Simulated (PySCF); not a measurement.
# C$_{6}$H$_{5}$OS$_{2}$ (SMILES CC(=S)C1=[C]C(=O)CS1) (doublet): what the fields show

```json
{"atom": "C", "x (Å)": "-2.4146", "y (Å)": "0.8641", "z (Å)": "-0.1211"}
{"atom": "C", "x (Å)": "-1.6058", "y (Å)": "-0.3753", "z (Å)": "-0.0781"}
{"atom": "S", "x (Å)": "-2.2508", "y (Å)": "-1.8860", "z (Å)": "-0.1052"}
{"atom": "C", "x (Å)": "-0.1826", "y (Å)": "-0.3117", "z (Å)": "-0.0096"}
{"atom": "C", "x (Å)": "0.6064", "y (Å)": "-1.3926", "z (Å)": "0.0318"}
{"atom": "C", "x (Å)": "2.0193", "y (Å)": "-1.2088", "z (Å)": "0.0993"}
{"atom": "O", "x (Å)": "2.9287", "y (Å)": "-1.9949", "z (Å)": "0.1446"}
{"atom": "C", "x (Å)": "2.2815", "y (Å)": "0.3238", "z (Å)": "0.1085"}
{"atom": "S", "x (Å)": "0.7203", "y (Å)": "1.2309", "z (Å)": "0.0296"}
{"atom": "H", "x (Å)": "-3.4756", "y (Å)": "0.6358", "z (Å)": "-0.1708"}
{"atom": "H", "x (Å)": "-2.1250", "y (Å)": "1.4620", "z (Å)": "-0.9869"}
{"atom": "H", "x (Å)": "-2.2085", "y (Å)": "1.4687", "z (Å)": "0.7637"}
{"atom": "H", "x (Å)": "2.8966", "y (Å)": "0.5899", "z (Å)": "-0.7509"}
{"atom": "H", "x (Å)": "2.8094", "y (Å)": "0.5938", "z (Å)": "1.0229"}
```

Geometry: GFN2-xTB.

Computed with UKS B3LYP, pcH-1 on C H O S, non-relativistic, mean-field spin-orbit, GIAO (PySCF 2.14.0, density-fitted response routines).

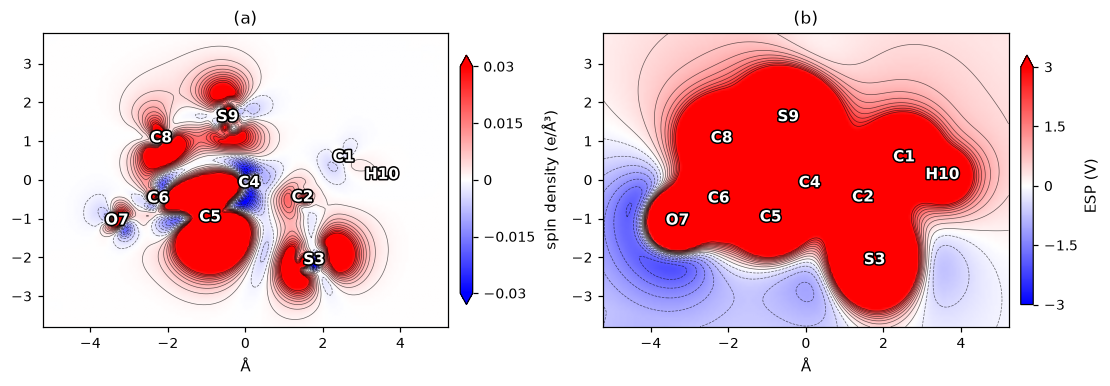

Figure 1. (a) spin density (α minus β); (b) electrostatic potential on the plane of atoms C2, C1 and H10.

**Interpret the plot.**

- The plane passes through C, S, O and H nuclei.
- The unpaired spin (1 electron) lies mostly on C5 (about 0.8), in electrons by Hirshfeld's partition.
- In this plane, outside the dense part of the molecule, the potential is most negative (−2.1 V) near O7.

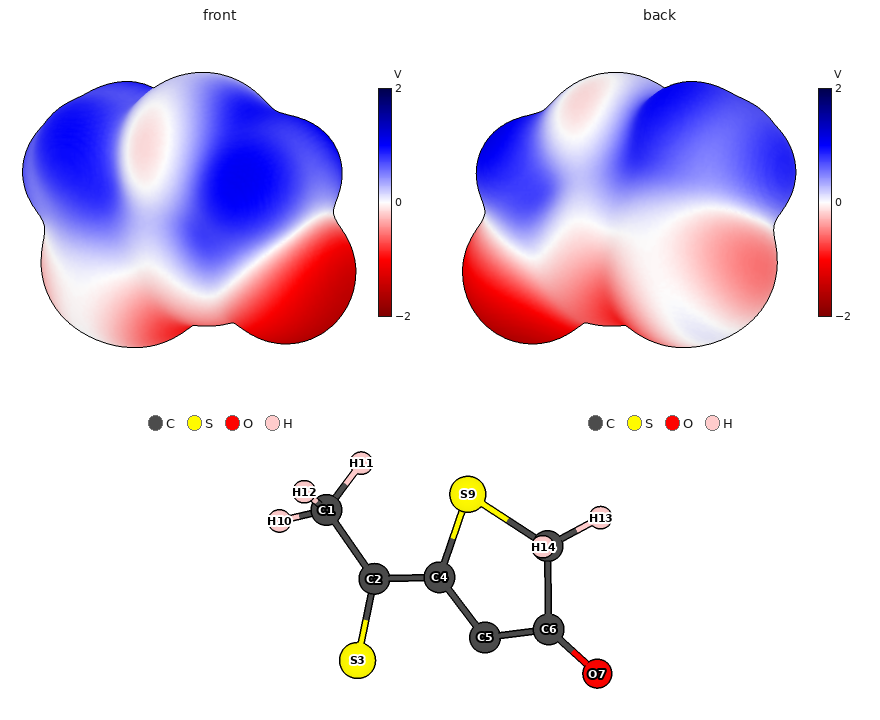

Figure 2. The molecular electrostatic potential painted on the density surface at 0.001 e/bohr³, seen from the front and from behind; red is negative and blue positive. The bare structure is drawn below in the same view.

**Describe the electrostatic potential map.**

The most negative region (about −1.5 V, or −35 kcal/mol for a unit charge) lies over O7, the most positive (about +1.1 V, or +25 kcal/mol for a unit charge) over H13 and H14. O7 is a likely acceptor of a hydrogen bond.

Run time: the PySCF run behind this (14 atoms in its input) needed 2.5 min of wall time on one thread of Arm Neoverse V2, with a peak memory of 1 GiB. The host was shared with other jobs.
